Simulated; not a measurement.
# NaSe (Fm-3m): following an unstable mode, part 2 of 3

Aim: this structure of NaSe (Fm-3m) is to be tested for unstable modes, and one is followed downhill.

DFT PBEsol, scalar-relativistic, plane waves, PAW; PAW set soft_1.

So far, highest frequency on the path or at a solved wavevector (cm⁻¹): step 2 (response at finite wavevector) 183. Also lowest frequency on the path (cm⁻¹): step 2 -54.8.

## 4. The mode frozen in, largest atomic shift 0.6 Å

The atoms are moved along the unstable eigenvector, the largest shift by 0.6 Å, with the cell fixed.

Contents of input.yaml:

```yaml
crystal:
  lattice:
    - [0.0, 0.0, -5.8700741971]
    - [5.8700741971, 0.0, 0.0]
    - [2.9350370986, -5.8700741971, -2.9350370986]
  atoms:
    - { symbol: Na, position: [0.5891543003, 0.5, 0.0] }
    - { symbol: Na, position: [-0.0891543003, 0.0, 0.0] }
    - { symbol: Na, position: [0.3391543003, 0.75, 0.5] }
    - { symbol: Na, position: [0.6608456997, 0.25, 0.5] }
    - { symbol: Se, position: [0.3977866412, 0.0, 0.0], spin: 0.74 }
    - { symbol: Se, position: [0.1022133588, 0.5, 0.0], spin: 0.74 }
    - { symbol: Se, position: [0.1477866412, 0.25, 0.5], spin: 0.74 }
    - { symbol: Se, position: [0.8522133588, 0.75, 0.5], spin: 0.74 }
kpoints:
  mp_grid: { grid: [8, 8, 8] }
hamiltonian:
  xc: pbesol
  pseudopotentials: { kind: paw, paw: { folder: soft_1 }, xc_functional: pbe }
scf:
  occupations: { method: gaussian, width: 0.15 }
output:
  forces: true
  stress: true
  eigenvalues: true
  populations: true
magnetization:
  spin_polarized: true
```

Launch:

```
> dft run input.yaml --threads 4 --pin off --max-ram 10240MiB --backend cpu --events-out ev --progress --plain --runs-dir out
```

Numbers of over 12 decimals in the logs are rounded to 6 here.

Log:

```text
[...]
Crystal: 8 atoms, lattice volume = 202.270 Å³
Basis set: ecut = 420 eV, 3931 PW (Γ), exchange–correlation on 80×80×100 points (8 copies of the dense FFT grid, shifted against one another)
Bands: 62, of which v1, the nominal top of the filled ones, is band 50 counted from 1 (49 counted from 0)
Symmetry: 8 space group operations
[...]
--- Löwdin populations: 8 sites ---
  site symbol       q [e]    m [muB]
     0     Na      8.3942     0.0000
     1     Na      8.3942     0.0000
     2     Na      8.3942     0.0000
     3     Na      8.3942     0.0000
     4     Se     16.5520     0.0000
     5     Se     16.5520     0.0000
     6     Se     16.5520     0.0000
     7     Se     16.5520     0.0000
  spilling = 0.002153 (of n_electrons = 100.000000)
[key lines of the parts left out:]
SCF converged after 19 iterations
Magnetization: 0.0000 μB (50.0000 up, 50.0000 down)
Free energy (F): -27603.529734 eV
Fermi energy:    4.026220 eV
P = ⅓ Tr σ = -1.9317 GPa (-19.317 kbar)
```

Run time: 58 s. Hardware: 4 threads of Intel Xeon Platinum 8375C at 2.90GHz (Ice Lake), shared host; peak memory 1.7 GiB; 3.4 min of CPU time.

Numbers from this step:

```yaml
pressure: -1.932 GPa
energy_from_the_undistorted_cell: -21.73 meV/atom
```

The energy, extrapolated to zero smearing, is -21.73 meV/atom against the undistorted cell.

The run ends at a pressure of -1.93 GPa, with forces up to 0.26 eV/Å.

## 5. Energy along the mode, all amplitudes (two of the runs are shown above)

An imaginary frequency means negative curvature, so the energy should fall and then rise again as anharmonic terms take over.

Numbers from this step:

| Quantity | Value |
| --- | --- |
| depth at the lowest point sampled | 21.73 meV/atom |
| largest atomic shift at that point | 0.6 Å |

The energy from the parent by largest atomic shift:

```
largest atomic shift (Å)  energy from the parent (meV/atom)
                   0.000                                  0
                   0.040                             -0.311
                   0.080                              -1.21
                   0.140                               -3.5
                   0.220                              -7.66
                   0.320                              -13.3
                   0.450                              -18.9
                   0.600                              -21.7
```

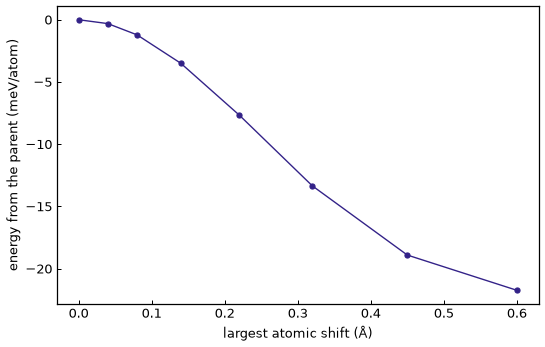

Energy from the parent, plotted against largest atomic shift.

Displacement at unit largest shift by atom:

```
atom  x (Å)  y (Å)  z (Å)  size
 Na1   0.00   0.00  -0.87  0.87
 Na2   0.00   0.00   0.87  0.87
 Na3   0.00   0.00  -0.87  0.87
 Na4   0.00   0.00   0.87  0.87
 Se5   0.00   0.00   1.00  1.00
 Se6   0.00   0.00  -1.00  1.00
 Se7   0.00   0.00   1.00  1.00
 Se8   0.00   0.00  -1.00  1.00
```

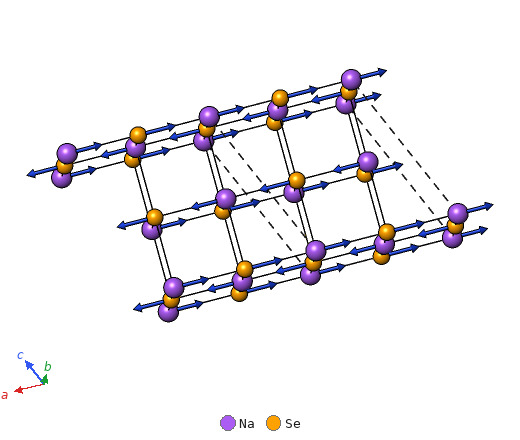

Displacement at unit largest shift as arrows, the longest 1 Å. 2×1×1 cells are drawn. Some periodic images of atoms are drawn too.

The lowest of the steps tried is the last one, at 0.6 Å, 21.7 meV/atom below the parent; the bottom of the well need not coincide with a step.

## 6. Relaxation from the frozen mode

Starting from the lowest point found, all atoms and the cell are let go, so that strain and other modes of the same symmetry can join in.

input.yaml, as its differences from that of step 4:

```diff
@@ -28 +28,6 @@
   spin_polarized: true
+relax:
+  adjacent_minimum: "off"
+  f_tol: 0.002
+  max_steps: 120
+  cell: { stress_tol: 0.03 }
```

Log:

```text
[...]
Crystal: 8 atoms, lattice volume = 202.270 Å³
Basis set: ecut = 420 eV, 3931 PW (Γ), exchange–correlation on 80×80×100 points (8 copies of the dense FFT grid, shifted against one another)
Bands: 62, of which v1, the nominal top of the filled ones, is band 50 counted from 1 (49 counted from 0)
Symmetry: 8 space group operations
[...]
k-points: 95 of 512
[...]
Starting moments: Σ|m| = 2.96 μB on 4 of 8 sites
[...]
SCF iter   1: F=—  HF=-27607.756158 eV  |F-HF|=—  |Δ(HF+E_count)|=         —  Δρ=6.23e-2 (↑6.23e-2 ↓5.26e-2)  dr2=1.07e1  dr2_m=4.16e0  M=0.773 μB ∫|m|=0.797 μB  β_m=0.30  ethr=3.10e-3  ⟨swp⟩=7.3  Hψ=49901  notcnv=0
[...]
SCF iter  19: F=-27603.529734 eV  HF=-27603.529734 eV  |F-HF|=7.46e-10  |Δ(HF+E_count)|=   2.49e-9  Δρ=3.34e-7 (↑3.34e-7 ↓3.12e-7)  dr2=2.24e-9  dr2_m=2.62e-11  M=0.000 μB ∫|m|=0.000 μB  ethr=9.10e-12  ⟨swp⟩=3.1  Hψ=31300  notcnv=0
[...]
SCF 1 converged in 19 iterations: F = -27603.529734 eV  dr2 = 2.24e-9
[...]
relax step   1: F+E_penalty+E_count = -27603.52973421 eV  Δ(F+E_penalty+E_count) = +0.000e0 eV  max|allowed force component| = 2.489e-1 eV/Å  Δτ_max = 0.0000 Å  P = -1.932 GPa  Ω = 202.270 Å³  (19 SCF iters, dr2 threshold 1.00e-7 eV, accepted)
Crystal: 8 atoms, lattice volume = 189.722 Å³
Basis set: ecut = 420 eV, 3739 PW (Γ), exchange–correlation on 80×80×100 points (8 copies of the dense FFT grid, shifted against one another)
[...]
SCF iter  13: F=-27603.753161 eV  HF=-27603.753161 eV  |F-HF|=1.44e-9  |Δ(HF+E_count)|=   8.05e-9  Δρ=6.20e-7 (↑6.20e-7 ↓5.25e-7)  dr2=2.36e-9  dr2_m=3.73e-10  M=0.000 μB ∫|m|=0.000 μB  ethr=1.60e-11  ⟨swp⟩=1.0  Hψ=33115  notcnv=0
the starting moments were not kept: the SCF closed with an absolute magnetisation of 4.0e-4 μB, where they sum to 2.96 μB in size (4 sites). That is at most 0.1 of that sum. Measured as dr2_m measures the in/out step, that magnetisation stands 7.2e-9 eV from none, at or under the dr2_threshold of 8.0e-7 eV: it is no larger than a step whose dr2_m would equal this threshold.
SCF 2 converged in 13 iterations: F = -27603.753161 eV  dr2 = 2.36e-9
[...]
relax step   2: F+E_penalty+E_count = -27603.75316103 eV  Δ(F+E_penalty+E_count) = -2.234e-1 eV  max|allowed force component| = 1.735e-1 eV/Å  Δτ_max = 0.1221 Å  P = -0.447 GPa  Ω = 189.722 Å³  energy of the carried Pulay correction = +4.450e-4 eV  (13 SCF iters, dr2 threshold 8.00e-7 eV, accepted)
Crystal: 8 atoms, lattice volume = 181.834 Å³
Basis set: ecut = 420 eV, 3583 PW (Γ), exchange–correlation on 80×80×100 points (8 copies of the dense FFT grid, shifted against one another)
[...]
SCF iter  12: F=-27603.822328 eV  HF=-27603.822328 eV  |F-HF|=2.76e-10  |Δ(HF+E_count)|=   3.11e-9  Δρ=5.24e-7 (↑4.86e-7 ↓5.24e-7)  dr2=8.57e-10  dr2_m=2.74e-10  M=0.000 μB ∫|m|=0.000 μB  ethr=6.33e-12  ⟨swp⟩=1.0  Hψ=33832  notcnv=0
[...]
SCF 3 converged in 12 iterations: F = -27603.822328 eV  dr2 = 8.57e-10
relax step   3: F+E_penalty+E_count = -27603.82232844 eV  Δ(F+E_penalty+E_count) = -6.917e-2 eV  max|allowed force component| = 1.195e-1 eV/Å  Δτ_max = 0.1902 Å  P = +1.289 GPa  Ω = 181.834 Å³  energy of the carried Pulay correction = +7.396e-4 eV  (12 SCF iters, dr2 threshold 8.00e-7 eV, accepted)
[... from here on, the SCF cycles and remarks between the steps are left out ...]
relax step   4: F+E_penalty+E_count = -27603.88370261 eV  Δ(F+E_penalty+E_count) = -6.137e-2 eV  max|allowed force component| = 6.652e-2 eV/Å  Δτ_max = 0.0349 Å  P = +0.516 GPa  Ω = 185.576 Å³  energy of the carried Pulay correction = +5.984e-4 eV  (12 SCF iters, dr2 threshold 8.00e-7 eV, accepted)
relax step   5: F+E_penalty+E_count = -27603.98842465 eV  Δ(F+E_penalty+E_count) = -1.047e-1 eV  max|allowed force component| = 3.122e-1 eV/Å  Δτ_max = 0.0938 Å  P = +0.346 GPa  Ω = 190.614 Å³  energy of the carried Pulay correction = +4.124e-4 eV  (9 SCF iters, dr2 threshold 8.00e-7 eV, accepted)
relax step   6: F+E_penalty+E_count = -27604.20752441 eV  Δ(F+E_penalty+E_count) = -2.191e-1 eV  max|allowed force component| = 2.135e-1 eV/Å  Δτ_max = 0.0722 Å  P = +0.513 GPa  Ω = 195.581 Å³  energy of the carried Pulay correction = +2.337e-4 eV  (11 SCF iters, dr2 threshold 8.00e-7 eV, accepted)
relax step   7: F+E_penalty+E_count = -27604.35701848 eV  Δ(F+E_penalty+E_count) = -1.495e-1 eV  max|allowed force component| = 5.108e-1 eV/Å  Δτ_max = 0.0700 Å  P = +1.521 GPa  Ω = 199.628 Å³  energy of the carried Pulay correction = +9.137e-5 eV  (8 SCF iters, dr2 threshold 8.00e-7 eV, accepted)
relax step   8: F+E_penalty+E_count = -27604.51875521 eV  Δ(F+E_penalty+E_count) = -1.617e-1 eV  max|allowed force component| = 1.163e-1 eV/Å  Δτ_max = 0.0853 Å  P = +0.281 GPa  Ω = 206.662 Å³  energy of the carried Pulay correction = -1.493e-4 eV  (9 SCF iters, dr2 threshold 8.00e-7 eV, accepted)
relax step   9: F+E_penalty+E_count = -27604.53395779 eV  Δ(F+E_penalty+E_count) = -1.520e-2 eV  max|allowed force component| = 2.384e-1 eV/Å  Δτ_max = 0.1162 Å  P = +0.299 GPa  Ω = 211.507 Å³  energy of the carried Pulay correction = -3.104e-4 eV  (9 SCF iters, dr2 threshold 8.00e-7 eV, accepted)
relax step  10: F+E_penalty+E_count = -27604.54198160 eV  Δ(F+E_penalty+E_count) = -8.024e-3 eV  max|allowed force component| = 6.834e-2 eV/Å  Δτ_max = 0.0560 Å  P = -0.221 GPa  Ω = 215.973 Å³  energy of the carried Pulay correction = -4.555e-4 eV  (8 SCF iters, dr2 threshold 8.00e-7 eV, accepted)
relax step  11: F+E_penalty+E_count = -27604.55266614 eV  Δ(F+E_penalty+E_count) = -1.068e-2 eV  max|allowed force component| = 1.390e-2 eV/Å  Δτ_max = 0.0109 Å  P = +0.009 GPa  Ω = 211.768 Å³  energy of the carried Pulay correction = -3.189e-4 eV  (7 SCF iters, dr2 threshold 8.00e-7 eV, accepted)
relax step  12: F+E_penalty+E_count = -27604.55304350 eV  Δ(F+E_penalty+E_count) = -3.774e-4 eV  max|allowed force component| = 3.115e-3 eV/Å  Δτ_max = 0.0052 Å  P = +0.022 GPa  Ω = 212.188 Å³  energy of the carried Pulay correction = -3.327e-4 eV  (7 SCF iters, dr2 threshold 3.25e-8 eV, accepted)
relax step  13: F+E_penalty+E_count = -27604.55305552 eV  Δ(F+E_penalty+E_count) = -1.202e-5 eV  max|allowed force component| = 5.637e-4 eV/Å  Δτ_max = 0.0012 Å  P = -0.004 GPa  Ω = 212.358 Å³  energy of the carried Pulay correction = -3.382e-4 eV  (5 SCF iters, dr2 threshold 3.14e-9 eV, accepted)
relax step  14: F+E_penalty+E_count = -27604.57553896 eV  Δ(F+E_penalty+E_count) = -2.248e-2 eV  max|allowed force component| = 6.062e-4 eV/Å  Δτ_max = 0.0000 Å  P = +0.186 GPa  Ω = 212.358 Å³  stress off target by 5.12e-1 GPa  SCF on the basis re-selected at this cell (its energy is not comparable with the rows above)  (10 SCF iters)
relax step  15: F+E_penalty+E_count = -27604.58408088 eV  Δ(F+E_penalty+E_count) = -8.542e-3 eV  max|allowed force component| = 1.392e-2 eV/Å  Δτ_max = 0.0048 Å  P = +0.100 GPa  Ω = 216.478 Å³  energy of the carried Pulay correction = -1.844e-4 eV  (7 SCF iters, dr2 threshold 6.55e-7 eV, accepted)
relax step  16: F+E_penalty+E_count = -27604.58497725 eV  Δ(F+E_penalty+E_count) = -8.964e-4 eV  max|allowed force component| = 3.794e-3 eV/Å  Δτ_max = 0.0070 Å  P = +0.009 GPa  Ω = 218.285 Å³  energy of the carried Pulay correction = -2.733e-4 eV  (7 SCF iters, dr2 threshold 4.14e-8 eV, accepted)
relax step  17: F+E_penalty+E_count = -27604.58506878 eV  Δ(F+E_penalty+E_count) = -9.153e-5 eV  max|allowed force component| = 8.254e-4 eV/Å  Δτ_max = 0.0022 Å  P = +0.001 GPa  Ω = 218.846 Å³  energy of the carried Pulay correction = -3.012e-4 eV  (6 SCF iters, dr2 threshold 5.10e-9 eV, accepted)
Basis set: ecut = 420 eV, 4285 PW (Γ), exchange–correlation on 80×100×96 points (8 copies of the dense FFT grid, shifted against one another)
[...]
SCF iter  10: F=-27604.585321 eV  HF=-27604.585321 eV  |F-HF|=7.28e-12  |Δ(HF+E_count)|=  9.82e-11  Δρ=1.85e-8 (↑1.85e-8 ↓1.85e-8)  dr2=1.31e-12  dr2_m=2.15e-19  M=-0.000 μB ∫|m|=0.000 μB  ethr=1.00e-12  ⟨swp⟩=5.0  Hψ=46978  notcnv=0
[...]
SCF 18 converged in 10 iterations: F = -27604.585321 eV  dr2 = 1.31e-12
relax step  18: F+E_penalty+E_count = -27604.58532078 eV  Δ(F+E_penalty+E_count) = -2.520e-4 eV  max|allowed force component| = 8.376e-4 eV/Å  Δτ_max = 0.0000 Å  P = -0.001 GPa  Ω = 218.846 Å³  stress off target by 4.04e-3 GPa  SCF on the basis re-selected at this cell (its energy is not comparable with the rows above)  (10 SCF iters)
[...]
SCF converged after 10 iterations
Magnetization: -0.0000 μB (50.0000 up, 50.0000 down)
Absolute magnetization: 0.0000 μB (∫|ρ↑−ρ↓|, with the PAW one-centre terms)
[...]
Per-site moments (μB) at R_I (Å): [(-1.3578024021639604e-11, 1.154697), (-1.3577998435576353e-11, 1.154697), (-1.3578212346059404e-11, 1.154697), (-1.3578169529467794e-11, 1.154697), (8.802503317866343e-11, 0.996500), (8.802500810828114e-11, 0.996500), (8.802481868849066e-11, 0.996500), (8.802494318291728e-11, 0.996500)]
Free energy (F): -27604.585321 eV
[...]
Internal energy: -27604.584624 eV  (E = F + TS)
E sigma→0 (E₀):  -27604.584972 eV
Entropy (-TS):   -0.000697 eV (-0.087 meV/atom)
Fermi energy:    4.240121 eV
[...]
--- Forces (eV/Å), atoms counted from 1 ---
  atom   1  Na     0.00000000    -0.00052954     0.00083760
  atom   2  Na     0.00000000    -0.00052954    -0.00083760
  atom   3  Na    -0.00000000     0.00052954     0.00083760
  atom   4  Na    -0.00000000     0.00052954    -0.00083760
  atom   5  Se    -0.00000000     0.00009245     0.00038051
  atom   6  Se    -0.00000000     0.00009245    -0.00038051
  atom   7  Se     0.00000000    -0.00009245     0.00038051
  atom   8  Se     0.00000000    -0.00009245    -0.00038051
  max |Σ_I F_I| component: 4.34e-19 eV/Å
--- Stress (GPa, compression-positive) ---
        0.001323       0.000000       0.000000
        0.000000      -0.004037      -0.000000
        0.000000      -0.000000      -0.001489
  P = ⅓ Tr σ = -0.0014 GPa (-0.014 kbar)
--- Band table (eV; the first three rows and the last of 190) ---
  k-point 0 ↑: bands = [... 46 lower, 2.7523, 2.8536, 3.1190, 3.9229, 5.2932, 5.5691, 5.9683, 7.9868, ... 8 higher]
  k-point 1 ↑: bands = [... 46 lower, 2.8603, 2.8682, 3.1187, 3.9373, 5.1145, 5.2362, 6.5072, 8.1409, ... 8 higher]
  k-point 2 ↑: bands = [... 46 lower, 2.8994, 3.1183, 3.1450, 3.9725, 4.6817, 5.1913, 7.1164, 8.1028, ... 8 higher]
  k-point 94 ↓: bands = [... 46 lower, 3.1185, 3.1185, 3.6628, 3.6628, 5.1324, 5.1324, 7.7789, 7.7789, ... 8 higher]
--- Relaxed structure (16 steps of the walk, 16 accepted, 2 SCFs on fresh bases) ---
  F+E_penalty+E_count = -27604.58532078 eV   max|allowed force component| = 8.376e-4 eV/Å   (the final SCF, on the basis selected at the relaxed cell)
  cell:  # Å, volume = 218.8459 Å³
    - [-8.482732153115251e-17, 2.4072691193597512e-11, -5.652330]
    - [7.289314, 3.104439065318363e-11, 8.482733637855152e-17]
    - [3.644657, -5.311588, -2.826165]
  atoms:
    - { symbol: Na, position: [0.632339, 0.516188, -0.032377] }
    - { symbol: Na, position: [-0.099962, 0.016188, -0.032377] }
    - { symbol: Na, position: [0.349962, 0.733812, 0.532377] }
    - { symbol: Na, position: [0.617661, 0.233812, 0.532377] }
    - { symbol: Se, position: [0.345083, -0.034647, 0.069295] }
    - { symbol: Se, position: [0.085623, 0.465353, 0.069295] }
    - { symbol: Se, position: [0.164377, 0.284647, 0.430705] }
    - { symbol: Se, position: [0.904917, 0.784647, 0.430705] }
--- Löwdin populations: 8 sites ---
  site symbol       q [e]    m [muB]
     0     Na      8.3390    -0.0000
     1     Na      8.3390    -0.0000
     2     Na      8.3390    -0.0000
     3     Na      8.3390    -0.0000
     4     Se     16.5859     0.0000
     5     Se     16.5859     0.0000
     6     Se     16.5859     0.0000
     7     Se     16.5859     0.0000
  spilling = 0.003002 (of n_electrons = 100.000000)
```

Wall time 9.3 min (4 threads); peak memory 1.9 GiB.

(Continued in part 3 of 3.)

[Logs are printed without paths, hosts, clocks, repeated set-up lines and the standing remarks that a program may print on its own settings, such as how far it seeks lower states.]

[Hosts, paths, dates, database ids (printed as entryN), source tags and the programs' standing remarks are cut or masked in the printed files.]
